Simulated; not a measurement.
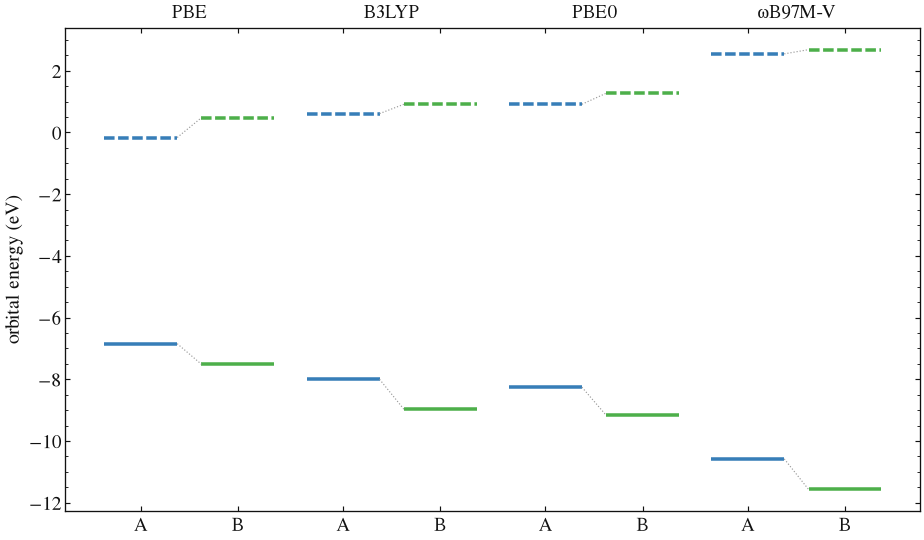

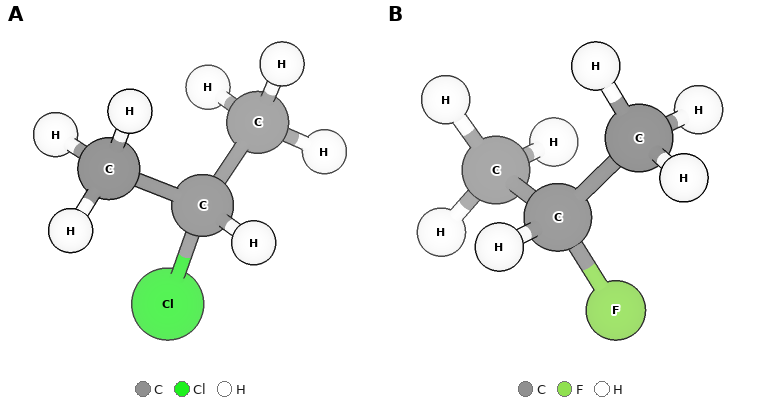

One change: A, C₃H₇Cl (SMILES CC(C)Cl), becomes B, C₃H₇F (SMILES CC(C)F). Cl on C is replaced by F. HOMO (solid) and LUMO (dashed) computed in def2-TZVPP at PBE0-D4/def2-TZVP geometries, both minima by their frequencies, gas phase. Empty levels above zero depend strongly on the basis.

Question: What does the change do to HOMO and LUMO?

Answer: PBE: the HOMO falls by 0.67 eV, the LUMO rises by 0.64 eV, and the separation goes from 6.68 to 7.99 eV. B3LYP: the HOMO falls by 0.97 eV, the LUMO rises by 0.30 eV, and the separation goes from 8.61 to 9.88 eV. PBE0: the HOMO falls by 0.91 eV, the LUMO rises by 0.36 eV, and the separation goes from 9.17 to 10.44 eV. ωB97M-V: the HOMO falls by 0.99 eV, the LUMO rises by 0.14 eV, and the separation goes from 13.13 to 14.25 eV.

Question: Do the functionals agree on the effect?

Answer: They agree on the direction for both levels; the HOMO shift lies between −0.99 and −0.67 eV and the LUMO shift between 0.14 and 0.64 eV, while the separations themselves differ by up to 6.4 eV between functionals.
